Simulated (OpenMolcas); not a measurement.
**Exact exchange and the dipole moment of C2H8BN**

C2H8BN has 12 atoms, charge 0, and is taken as a singlet. As SMILES, `BN(C)C`. Geometry: relaxed at PBE0-D4/def2-TZVP.

The dipole moment y, in D, basis cc-pVDZ; a is the functional's share of exact exchange. Programs: OpenMolcas 26.06.

```
functional     program     a  y (D)
    revPBE  OpenMolcas     0   2.21
    r2SCAN  OpenMolcas     0   2.17
     B3LYP  OpenMolcas   0.2      ?
      PBE0  OpenMolcas  0.25   2.12
     BHLYP  OpenMolcas   0.5   1.97
```

Task: Fit y = c + s·a to the known rows and predict B3LYP.

Result: 
1. Means of the 4 rows: a = 0.1875, y = 2.118.
2. Σ(Δa)² = 0.17188, Σ(Δa·Δy) = -0.073125, so the slope is -0.073125/0.17188 = -0.42544.
3. Intercept: 2.118 − (-0.42544) × 0.1875 = 2.198. The largest residual of the fit is 0.029.
4. B3LYP: 2.198 + (-0.42544) × 0.2 = 2.11 D.

The run gave 2.10 D, so the prediction is off by +0.01 D, within the largest residual. The rows mix families of semi-local functionals, which the line can't see.

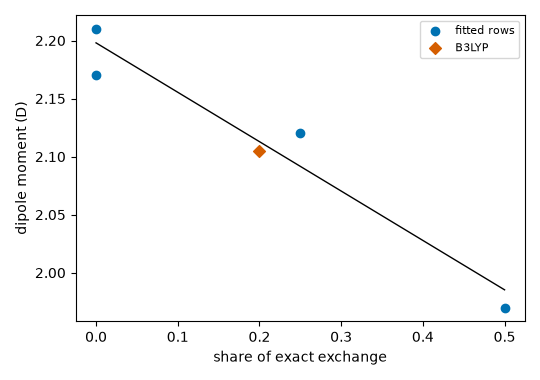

The fitted line, with the withheld row.

Time and hardware: 5 timed runs behind this (inputs of 12 atoms) took 78 s to 2 min of wall time each (median 86 s), on one thread of Intel Xeon Platinum 8259CL (Skylake/Cascade Lake). Launch command of the longest: `pymolcas calc.input > calc.log`. The hosts were shared with other jobs, which can slow a run.
